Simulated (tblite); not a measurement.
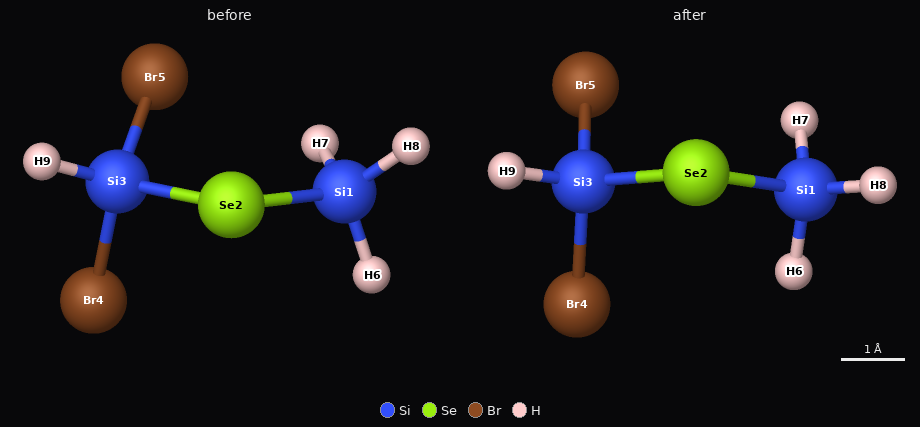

The structure of Si2H4SeBr2 before (left) and after (right) a relaxation, at one scale.

Style: ball-and-stick. Shown face on.

Method: tblite 0.8.0, GFN2-xTB geometry optimisation, gas phase. 

> Summarise the run.

The atom that moves furthest after the best rigid fit is H8 (0.64 Å). By element the largest moves are H 0.64 Å, Br 0.53 Å, Se 0.52 Å, Si 0.10 Å. Near-neighbour distances that change, for instance: Si3–Br4 2.258 → 2.224 Å, Si1–H7 1.486 → 1.458 Å, Si1–H8 1.474 → 1.452 Å, Si1–Se2 2.298 → 2.313 Å. Bond angles that change, for instance: Se2–Si3–Br5 105.7° → 112.6°, H6–Si1–H7 105.9° → 112.5°, Se2–Si1–H8 107.5° → 101.4°. Among other motions, groups turn about Si1–Se2 by about 40°. Over 87 geometry steps the energy falls by 19.5 kJ/mol. The run took 1.1 s on 1 thread of Arm Neoverse N1, on a shared host.
